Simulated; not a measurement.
# GeH4Cl2: nudged elastic band

The run: nudged elastic band of GeH4Cl2. Method and program: RHF/def2-SVP.

It belongs to a series of runs on one base structure; here: band between the two ends. Figures and captions count atoms from 1; the log counts them from 0 in places.

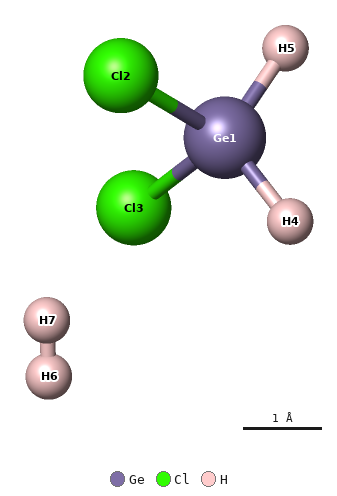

*The structure as given in the input (ball-and-stick view, seen at a tilt; atoms are numbered from 1 in the order of the input). Sticks mark near contacts.*

Bond lengths as drawn: Cl–Ge 2.15 to 2.16 Å, Ge–H 1.52 Å and H–H 0.75 Å.

### Input file
```yaml
crystal:
  periodic: [false, false, false]
  atoms:
    - { symbol: Ge, position_ang: [-0.26321, -0.540987, -0.161765] }
    - { symbol: Cl, position_ang: [-0.186319, -0.534712, 1.991893] }
    - { symbol: Cl, position_ang: [1.751294, -0.646536, -0.912392] }
    - { symbol: H, position_ang: [-0.877502, 0.769955, -0.618347] }
    - { symbol: H, position_ang: [-1.002798, -1.791137, -0.603936] }
    - { symbol: H, position_ang: [1.666166, 2.988786, 1.407242] }
    - { symbol: H, position_ang: [1.343467, 2.465532, 1.832207] }
basis:
  gaussian: { orbitals: def2-SVP }
hamiltonian:
  xc: hf
neb:
  order_check: false
  images: 7
  f_tol: 0.05
  max_iterations: 60
  final_atoms:
    - { symbol: Ge, position_ang: [0.39145356, 0.10372531, -0.58120154] }
    - { symbol: Cl, position_ang: [-0.58566658, 1.14078815, 3.09611929] }
    - { symbol: Cl, position_ang: [1.49001277, -0.58883978, -2.32740958] }
    - { symbol: H, position_ang: [-0.96798984, 0.595705, -1.06602235] }
    - { symbol: H, position_ang: [0.25888722, -1.08468787, 0.36296705] }
    - { symbol: H, position_ang: [1.21068243, 1.23331081, 0.0325133] }
    - { symbol: H, position_ang: [0.63371844, 1.31089938, 3.41793583] }
  initial_path:
    images:
      - { positions_ang: [[-0.26321, -0.540987, -0.161765], [-0.186319, -0.534712, 1.991893], [1.751294, -0.646536, -0.912392], [-0.877502, 0.769955, -0.618347], [-1.002798, -1.791137, -0.603936], [1.666166, 2.988786, 1.407242], [1.343467, 2.465532, 1.832207]] }
      - { positions_ang: [[-0.19864826, -0.41062314, -0.11550303], [-0.13047857, -0.37754439, 2.1415278], [1.83250802, -0.49584022, -0.87174903], [-0.84545224, 0.88203904, -0.59776855], [-0.93641995, -1.67055792, -0.55907946], [1.49154429, 2.60956257, 1.18677694], [1.21804472, 2.17386506, 1.75069733]] }
      - { positions_ang: [[-0.13408652, -0.28025928, -0.06924105], [-0.07463814, -0.22037679, 2.2911626], [1.91372204, -0.34514443, -0.83110606], [-0.81340249, 0.99412308, -0.5771901], [-0.87004191, -1.54997885, -0.51422293], [1.31692257, 2.23033914, 0.96631188], [1.09262245, 1.88219813, 1.66918766]] }
      - { positions_ang: [[-0.06952478, -0.14989542, -0.02297908], [-0.01879772, -0.06320918, 2.44079739], [1.99493606, -0.19444865, -0.79046309], [-0.78135273, 1.10620711, -0.55661165], [-0.80366386, -1.42939977, -0.46936639], [1.14230086, 1.85111572, 0.74584682], [0.96720017, 1.59053119, 1.58767799]] }
      - { positions_ang: [[-0.00496304, -0.01953156, 0.02328289], [0.03704271, 0.09395842, 2.59043219], [2.07615008, -0.04375287, -0.74982012], [-0.74930297, 1.21829115, -0.5360332], [-0.73728581, -1.3088207, -0.42450986], [0.96767914, 1.47189229, 0.52538177], [0.8417779, 1.29886426, 1.50616832]] }
      - { positions_ang: [[0.09414111, 0.01128266, -0.12783822], [-0.11863461, 0.35566585, 2.71685397], [1.92961575, -0.1800246, -1.14421748], [-0.80397469, 1.06264461, -0.66853049], [-0.48824256, -1.25278749, -0.22764063], [1.02842996, 1.41224692, 0.40216465], [0.78976303, 1.30187304, 1.9841102]] }
      - { positions_ang: [[0.19324526, 0.04209688, -0.27895933], [-0.27431194, 0.61737329, 2.84327574], [1.78308143, -0.31629632, -1.53861485], [-0.85864641, 0.90699808, -0.80102777], [-0.2391993, -1.19675428, -0.0307714], [1.08918079, 1.35260155, 0.27894753], [0.73774817, 1.30488182, 2.46205208]] }
      - { positions_ang: [[0.29234941, 0.0729111, -0.43008044], [-0.42998926, 0.87908072, 2.96969752], [1.6365471, -0.45256805, -1.93301221], [-0.91331812, 0.75135154, -0.93352506], [0.00984396, -1.14072107, 0.16609782], [1.14993161, 1.29295618, 0.15573042], [0.6857333, 1.3078906, 2.93999395]] }
      - { positions_ang: [[0.39145356, 0.10372531, -0.58120154], [-0.58566658, 1.14078815, 3.09611929], [1.49001277, -0.58883978, -2.32740958], [-0.96798984, 0.595705, -1.06602235], [0.25888722, -1.08468787, 0.36296705], [1.21068243, 1.23331081, 0.0325133], [0.63371844, 1.31089938, 3.41793583]] }
```

Hardware: 1 thread of Arm Neoverse V1, 24 GiB of memory available, shared host.

Launched with:
```bash
dft run input.yaml --threads 1 --pin off --max-ram 2048MiB --backend cpu --events-out ev --progress --plain --runs-dir out
```

### What the program printed
```
Engine: dft, aarch64-unknown-linux-gnu
Functional definition: HF
  exchange = exact_x
  correlation = 0
897 factors; integrals over basis functions are off by at most 3.5e-4 eV
mean field evaluation 1: about -81529.3066 eV, gradient 1.9e1 eV
mean field evaluation 2: about -81529.3292 eV, gradient 1.9e1 eV
mean field evaluation 4: about -81530.5080 eV, gradient 1.9e0 eV
mean field evaluation 8: about -81530.5197 eV, gradient 6.6e-5 eV
mean field -81530.51972914 eV, -2996.1913366746 hartree, gradient 1.8e-5 eV, S^2 0.000000; 0 other end points of the search recorded, 0 dependent functions left out
the calculation of the forces begins
reference -81530.51972914 eV, -2996.1913366746 hartree; 35, 35 occupied and 53, 53 virtual orbitals, 897 factors
900 factors; integrals over basis functions are off by at most 9.3e-4 eV
mean field evaluation 16: about -81530.1724 eV, gradient 5.9e-1 eV
mean field -81530.17270764 eV, -2996.1785838700 hartree, gradient 6.6e-6 eV, S^2 0.000000; 0 other end points of the search recorded, 0 dependent functions left out
[... from here on the field's lines of each further geometry are left out, up to the last ...]
NEB iter   1: max|band force component| = 6.974e0 eV/Å  barrier→ = 3.9819 eV  barrier← = 3.6349 eV  Δτ_max = 0.2000 Å  (285 SCF iters)
NEB iter   2: max|band force component| = 3.305e0 eV/Å  barrier→ = 2.5648 eV  barrier← = 2.2178 eV  Δτ_max = 0.2000 Å  (218 SCF iters)
NEB iter   3: max|band force component| = 1.956e0 eV/Å  barrier→ = 2.8793 eV  barrier← = 2.5323 eV  Δτ_max = 0.2000 Å  (223 SCF iters)
NEB iter   4: max|band force component| = 1.270e0 eV/Å  barrier→ = 2.9847 eV  barrier← = 2.6377 eV  Δτ_max = 0.1886 Å  (218 SCF iters)
NEB iter   5: max|band force component| = 1.124e0 eV/Å  barrier→ = 2.9457 eV  barrier← = 2.5987 eV  Δτ_max = 0.0935 Å  (222 SCF iters)
NEB iter   6: max|band force component| = 2.909e-1 eV/Å  barrier→ = 2.8901 eV  barrier← = 2.5431 eV  CI = image 4  Δτ_max = 0.1809 Å  (224 SCF iters)
NEB iter   7: max|band force component| = 4.649e-1 eV/Å  barrier→ = 2.8331 eV  barrier← = 2.4861 eV  CI = image 4  Δτ_max = 0.0917 Å  (216 SCF iters)
NEB iter   8: max|band force component| = 5.299e-1 eV/Å  barrier→ = 2.7959 eV  barrier← = 2.4489 eV  CI = image 4  Δτ_max = 0.0457 Å  (226 SCF iters)
NEB iter   9: max|band force component| = 3.685e-1 eV/Å  barrier→ = 2.7774 eV  barrier← = 2.4304 eV  CI = image 4  Δτ_max = 0.0459 Å  (226 SCF iters)
NEB iter  10: max|band force component| = 3.693e-1 eV/Å  barrier→ = 2.7588 eV  barrier← = 2.4117 eV  CI = image 4  Δτ_max = 0.0915 Å  (226 SCF iters)
NEB iter  11: max|band force component| = 3.415e-1 eV/Å  barrier→ = 2.7232 eV  barrier← = 2.3762 eV  CI = image 4  Δτ_max = 0.1826 Å  (222 SCF iters)
NEB iter  12: max|band force component| = 2.429e-1 eV/Å  barrier→ = 2.6644 eV  barrier← = 2.3174 eV  CI = image 4  Δτ_max = 0.1825 Å  (216 SCF iters)
NEB iter  13: max|band force component| = 4.122e-1 eV/Å  barrier→ = 2.6409 eV  barrier← = 2.2939 eV  CI = image 4  Δτ_max = 0.0928 Å  (211 SCF iters)
NEB iter  14: max|band force component| = 3.888e-1 eV/Å  barrier→ = 2.6398 eV  barrier← = 2.2928 eV  CI = image 4  Δτ_max = 0.0916 Å  (219 SCF iters)
NEB iter  15: max|band force component| = 2.563e-1 eV/Å  barrier→ = 2.6391 eV  barrier← = 2.2920 eV  CI = image 4  Δτ_max = 0.0916 Å  (222 SCF iters)
NEB iter  16: max|band force component| = 1.175e-1 eV/Å  barrier→ = 2.6385 eV  barrier← = 2.2915 eV  CI = image 4  Δτ_max = 0.1800 Å  (210 SCF iters)
NEB iter  17: max|band force component| = 1.237e-1 eV/Å  barrier→ = 2.6382 eV  barrier← = 2.2912 eV  CI = image 4  Δτ_max = 0.0523 Å  (197 SCF iters)
NEB iter  18: max|band force component| = 1.106e-1 eV/Å  barrier→ = 2.6382 eV  barrier← = 2.2912 eV  CI = image 4  Δτ_max = 0.0610 Å  (193 SCF iters)
NEB iter  19: max|band force component| = 1.240e-1 eV/Å  barrier→ = 2.6382 eV  barrier← = 2.2912 eV  CI = image 4  Δτ_max = 0.0306 Å  (196 SCF iters)
NEB iter  20: max|band force component| = 1.160e-1 eV/Å  barrier→ = 2.6382 eV  barrier← = 2.2912 eV  CI = image 4  Δτ_max = 0.0306 Å  (189 SCF iters)
NEB iter  21: max|band force component| = 1.183e-1 eV/Å  barrier→ = 2.6382 eV  barrier← = 2.2912 eV  CI = image 4  Δτ_max = 0.0153 Å  (183 SCF iters)
NEB iter  22: max|band force component| = 7.725e-2 eV/Å  barrier→ = 2.6382 eV  barrier← = 2.2912 eV  CI = image 4  Δτ_max = 0.0153 Å  (171 SCF iters)
the calculation of the forces begins
reference -81530.18243690 eV, -2996.1789414136 hartree; 35, 35 occupied and 53, 53 virtual orbitals, 900 factors
897 factors; integrals over basis functions are off by at most 9.7e-4 eV
mean field -81527.88153958 eV, -2996.0943849968 hartree, gradient 2.7e-5 eV, S^2 0.000000; 1 other end points of the search recorded, 0 dependent functions left out
the calculation of the forces begins
reference -81527.88153958 eV, -2996.0943849968 hartree; 35, 35 occupied and 53, 53 virtual orbitals, 897 factors
NEB iter  23: max|band force component| = 4.518e-2 eV/Å  barrier→ = 2.6382 eV  barrier← = 2.2912 eV  CI = image 4  Δτ_max = 0.0000 Å  (395 SCF iters)
```

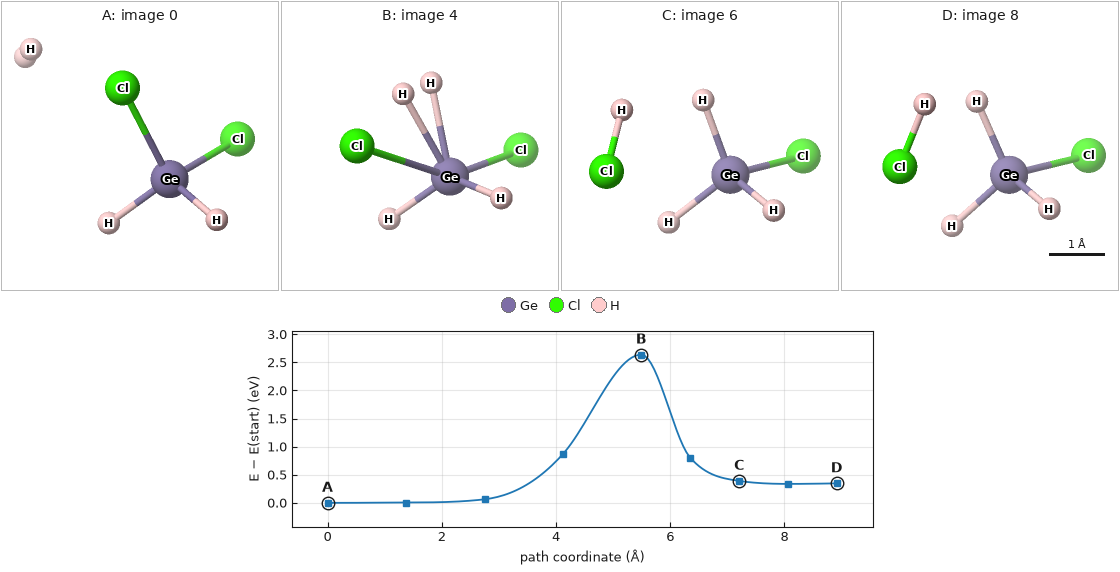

*Images of the last band (counted from 0; ball-and-stick, seen at a tilt) above the energy along the path; the line is a cubic interpolation that uses the forces.*

The highest image is number 4, 2.638 eV above the start and 2.291 eV above the end (the climbing image); the end lies 0.347 eV above the start. The path is 8.92 Å long. The band converged in 23 iterations.

```
Total energy: -81527.88153958 eV, -2996.0943849968 hartree
Atom 0 at     0.170480     0.169107    -0.059432 Å, force    -0.000240     0.000558    -0.001462 eV/Å
Atom 1 at    -0.796948     0.618057     2.364467 Å, force     0.000350     0.000216     0.000028 eV/Å
Atom 2 at     1.720836     0.209423    -1.609970 Å, force    -0.000281     0.000064     0.000279 eV/Å
Atom 3 at    -0.849154     1.161302    -0.543333 Å, force     0.000254    -0.000447     0.000188 eV/Å
Atom 4 at     0.013874    -1.291819     0.255650 Å, force    -0.000106    -0.000484     0.000173 eV/Å
Atom 5 at     1.397424     0.932686     0.958705 Å, force     0.000590     0.000149     0.000218 eV/Å
Atom 6 at     0.774586     0.912145     1.568815 Å, force    -0.000567    -0.000057     0.000577 eV/Å
Dipole moment:     0.163882    -0.083383    -0.433351 e Å
this run last wrote the band of iteration 23 to [file]
```

### The last band as extended XYZ (Å, eV, eV/Å)
```
7
Properties=species:S:1:pos:R:3:forces:R:3 image=0 energy=-81530.51973
Ge   -0.2632   -0.5410   -0.1618    0.0012  -0.0017  -0.0002
Cl   -0.1863   -0.5347    1.9919   -0.0002   0.0018  -0.0003
Cl    1.7513   -0.6465   -0.9124   -0.0007  -0.0022  -0.0023
H    -0.8775    0.7700   -0.6183    0.0001  -0.0004  -0.0014
H    -1.0028   -1.7911   -0.6039   -0.0008  -0.0001   0.0010
H     1.6662    2.9888    1.4072   -0.0101  -0.0095   0.0157
H     1.3435    2.4655    1.8322    0.0105   0.0120  -0.0125
7
Properties=species:S:1:pos:R:3:forces:R:3 image=1 energy=-81530.51393
Ge   -0.4273   -0.5493   -0.2173   -0.0056  -0.0023   0.0048
Cl   -0.5060   -0.2714    1.9167   -0.0006  -0.0035  -0.0029
Cl    1.5511   -0.0454   -0.9031    0.0062  -0.0005  -0.0007
H    -1.4124    0.4108   -0.8595   -0.0002   0.0012  -0.0003
H    -0.6699   -2.0186   -0.5126   -0.0018  -0.0009  -0.0021
H     2.1776    2.5486    1.4644   -0.0029   0.0009  -0.0023
H     1.7181    2.6362    2.0463    0.0048   0.0051   0.0035
7
Properties=species:S:1:pos:R:3:forces:R:3 image=2 energy=-81530.45656
Ge   -0.4354   -0.3114   -0.2006   -0.0266  -0.0224  -0.0233
Cl   -0.7132    0.3347    1.8372    0.0043  -0.0064  -0.0230
Cl    1.4079    0.4456   -1.0226   -0.0222  -0.0030   0.0253
H    -1.5678    0.2814   -1.0163   -0.0373  -0.0410  -0.0313
H    -0.3313   -1.8239   -0.1808   -0.0416  -0.0321  -0.0341
H     2.2711    1.9120    1.4712    0.0619   0.0529   0.0428
H     1.7999    1.8724    2.0467    0.0615   0.0520   0.0436
7
Properties=species:S:1:pos:R:3:forces:R:3 image=3 energy=-81529.64998
Ge   -0.2095   -0.0409   -0.0467   -0.3802  -0.1110   0.0309
Cl   -0.7783    0.4550    2.0288    0.0051  -0.1089  -0.3141
Cl    1.5978    0.3891   -1.1998   -0.0632   0.1003   0.3521
H    -1.2337    0.7721   -0.7981   -0.2376  -0.2270  -0.2043
H    -0.1432   -1.5422    0.0512   -0.2601  -0.2105  -0.2194
H     1.8431    1.3517    1.1723    0.4189   0.2656   0.2044
H     1.3549    1.3261    1.7273    0.5171   0.2915   0.1505
7
Properties=species:S:1:pos:R:3:forces:R:3 image=4 energy=-81527.88154
Ge    0.1705    0.1691   -0.0594   -0.0002   0.0006  -0.0015
Cl   -0.7969    0.6181    2.3645    0.0003   0.0002   0.0000
Cl    1.7208    0.2094   -1.6100   -0.0003   0.0001   0.0003
H    -0.8492    1.1613   -0.5433    0.0003  -0.0004   0.0002
H     0.0139   -1.2918    0.2556   -0.0001  -0.0005   0.0002
H     1.3974    0.9327    0.9587    0.0006   0.0001   0.0002
H     0.7746    0.9121    1.5688   -0.0006  -0.0001   0.0006
7
Properties=species:S:1:pos:R:3:forces:R:3 image=5 energy=-81529.71660
Ge    0.3899    0.1641   -0.2220    0.3493   0.0355  -0.2582
Cl   -0.6671    0.8411    2.6357    0.0976   0.1647   0.3463
Cl    1.6544   -0.0209   -1.9609    0.0163  -0.1629  -0.4539
H    -0.8071    1.0472   -0.5614    0.1090  -0.1012  -0.0326
H     0.0249   -1.2275    0.2854    0.0343   0.0985  -0.1064
H     1.3770    0.8770    0.7225   -0.0633  -0.1161  -0.2485
H     0.4592    1.0299    2.0355   -0.5432   0.0816   0.7532
7
Properties=species:S:1:pos:R:3:forces:R:3 image=6 energy=-81530.12910
Ge    0.4477    0.1052   -0.3772    0.0170  -0.0110  -0.0344
Cl   -0.7060    0.9357    2.9084   -0.0318   0.0047   0.0461
Cl    1.4705   -0.2122   -2.2683   -0.0139  -0.0232  -0.0416
H    -0.8200    0.8998   -0.6637    0.0111  -0.0069  -0.0262
H     0.1539   -1.2627    0.2258    0.0113  -0.0012  -0.0285
H     1.4216    0.9007    0.4901    0.0114  -0.0067  -0.0286
H     0.4634    1.3444    2.6197   -0.0052   0.0442   0.1133
7
Properties=species:S:1:pos:R:3:forces:R:3 image=7 energy=-81530.18244
Ge    0.4809    0.0561   -0.5131   -0.0069  -0.0095  -0.0015
Cl   -0.6879    0.9939    2.9791    0.0080   0.0041   0.0025
Cl    1.2961   -0.3881   -2.4831   -0.0025  -0.0014   0.0007
H    -0.8364    0.7910   -0.7313    0.0036  -0.0006   0.0007
H     0.2841   -1.2776    0.1986    0.0023   0.0081  -0.0039
H     1.5089    0.9315    0.1965    0.0059   0.0034   0.0007
H     0.3855    1.6041    3.2882   -0.0104  -0.0041   0.0008
7
Properties=species:S:1:pos:R:3:forces:R:3 image=8 energy=-81530.17271
Ge    0.3915    0.1037   -0.5812   -0.0088   0.0031   0.0158
Cl   -0.5857    1.1408    3.0961   -0.0032   0.0034  -0.0048
Cl    1.4900   -0.5888   -2.3274   -0.0060  -0.0026  -0.0132
H    -0.9680    0.5957   -1.0660   -0.0054   0.0037   0.0016
H     0.2589   -1.0847    0.3630    0.0137  -0.0098   0.0001
H     1.2107    1.2333    0.0325    0.0186   0.0027   0.0035
H     0.6337    1.3109    3.4179   -0.0089  -0.0006  -0.0030
```

### Results in brief

```tsv
quantity	value
outcome	converged
highest image above the start	2.638 eV
highest image above the end	2.291 eV
wall time	4.9 min
peak memory	0.19 GiB
```

### Remarks

Whether the highest image is a saddle point, and of what order, was not checked.
